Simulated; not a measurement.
# Calculations on CH₆SbSi

Part 1: Relaxation

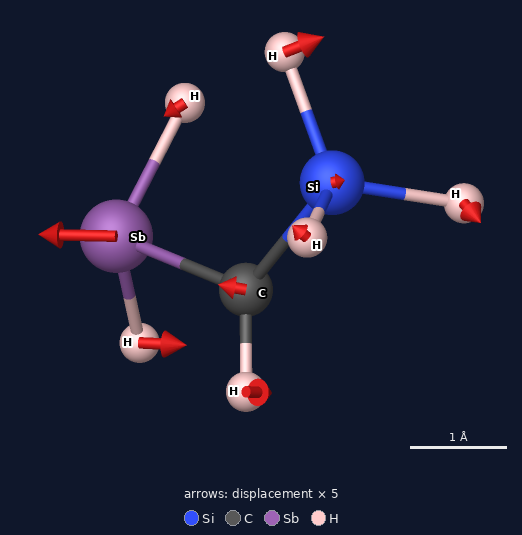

A relaxation of CH6SbSi (charge +1). The starting structure is drawn; red arrows show the displacements, 5 times their true length. The two geometries are superimposed by the best rigid fit.

The picture is a ball-and-stick view, seen from a free direction.

The run was meant to prepare an end point of a later path (inversion) calculation, from a guessed geometry; whether the relaxed structure still is that end point isn't judged here.

The calculation used RHF/def2-SVP. (no spin polarisation; force threshold 0.015 eV/Å; at most 40 steps)

Question: Atoms of which element are displaced furthest, and by how much?

Answer: Antimony: up to 0.17 Å, against 0.10 Å for hydrogen.

Question: What did the optimiser do to the structure, and how much energy did it gain?

Answer: After 5 accepted moves (8 points after the start) the energy has fallen by 7.33 kJ/mol. Largest force component: 0.77 eV/Å at the start, 0.014 eV/Å at the end. The line search rejected the trial steps at points 1, 5, 7 of the run, counted from 0. The atom that moves furthest after the best rigid fit is the Sb atom (0.17 Å). Largest moves by element: Sb 0.17 Å, H 0.10 Å, C 0.06 Å, Si 0.03 Å. Among the contacts that change: C–Sb 2.032 → 2.133 Å, C–Si 1.908 → 1.950 Å, H–Sb 1.670 → 1.684 Å, H–Si 1.461 → 1.471 Å. Among the angles between lasting bonds that change: C–Sb–H 103.4° → 95.3°, C–Sb–H 100.9° → 95.3°, H–Sb–H 103.3° → 99.5°.

Part 2: Relaxation

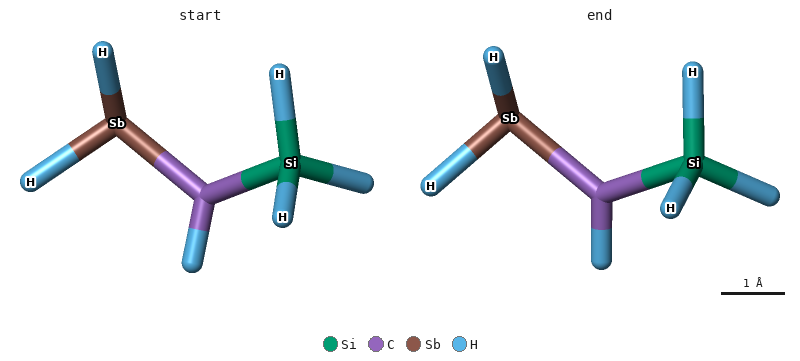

The structure of CH₆SbSi (charge +1) before (left) and after (right) a relaxation, at one scale.

The picture is a stick view, seen at a tilt.

The run was meant to prepare an end point of a later path (inversion) calculation, from a guessed geometry; whether the relaxed structure still is that end point isn't judged here.

Theory: RHF/def2-SVP. Settings: no spin polarisation; force threshold 0.015 eV/Å; at most 40 steps.

Describe what moved and what it gained.

The largest move after the best rigid fit is that of an H atom, 0.29 Å. Largest moves by element: H 0.29 Å, Sb 0.15 Å, C 0.08 Å, Si 0.06 Å. Among the contacts that change: C–Sb 2.032 → 2.134 Å, C–Si 1.908 → 1.948 Å, H–Sb 1.670 → 1.684 Å, H–Si 1.461 → 1.474 Å. Bond angles that change, for instance: C–Sb–H 103.4° → 95.2°, C–Si–H 98.1° → 105.3°, C–Si–H 106.5° → 100.0°. Over 13 accepted moves (16 points after the start) the energy falls by 34.5 kJ/mol. The largest force component goes from 2 to 0.0086 eV/Å. The line search rejected the trial steps at points 2, 5, 11 of the run, counted from 0. The forces were under the threshold at step 12 (counted from 0), but the run went on from there.

Part 3: Path

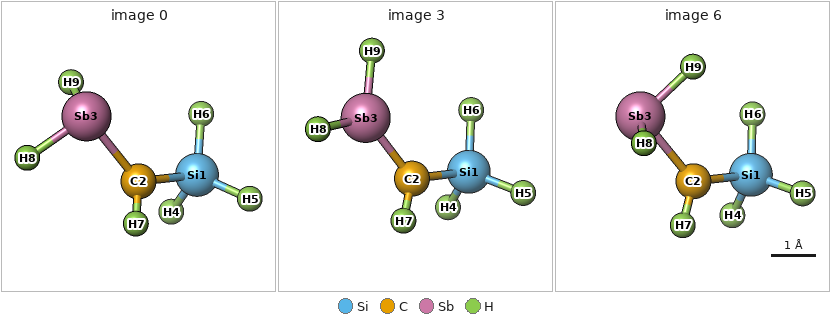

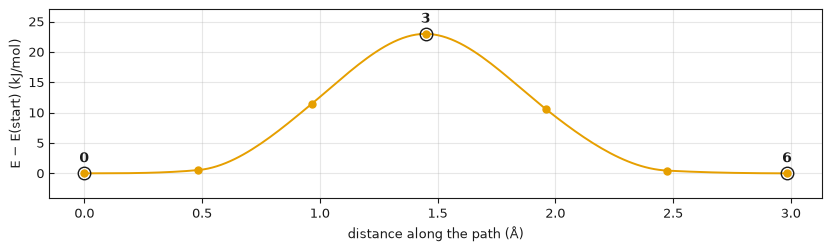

A nudged-elastic-band calculation for CH6SbSi (charge +1). Images are numbered from 0 (start) to 6 (end). The picture is a ball-and-stick view, seen at a tilt.

All numbers below come from an electronic-structure code, RHF/def2-SVP. Run with 5 movable images; climbing image; force threshold 0.05 eV/Å; iteration limit 60; starting path through a guess of the saddle point.

Q: Read off the barrier and say what moves.

A: The barrier is about 23.0 kJ/mol in both directions, with image 3 at the top; the ends have the same energy. The motion is an umbrella inversion at Sb3. No bond forms or breaks between the ends. Among the angles between lasting bonds that change up to the highest image: C2–Sb3–H8 95.3° → 122.7°, C2–Sb3–H9 95.3° → 121.5°. The band is converged. At the top, the vibrational analysis gives one imaginary mode (246i cm⁻¹), as a transition state must have.

Cost: 4 timed runs behind this needed 22 s to 1.7 min of wall time each, on one thread of Intel Xeon Platinum 8488C (Sapphire Rapids). Launch command: `dft run input.yaml --threads 1 --pin off --max-ram 2048MiB --backend cpu --events-out ev --progress --plain --runs-dir out`. The hosts were shared, so the times are rough. The program was a development build.
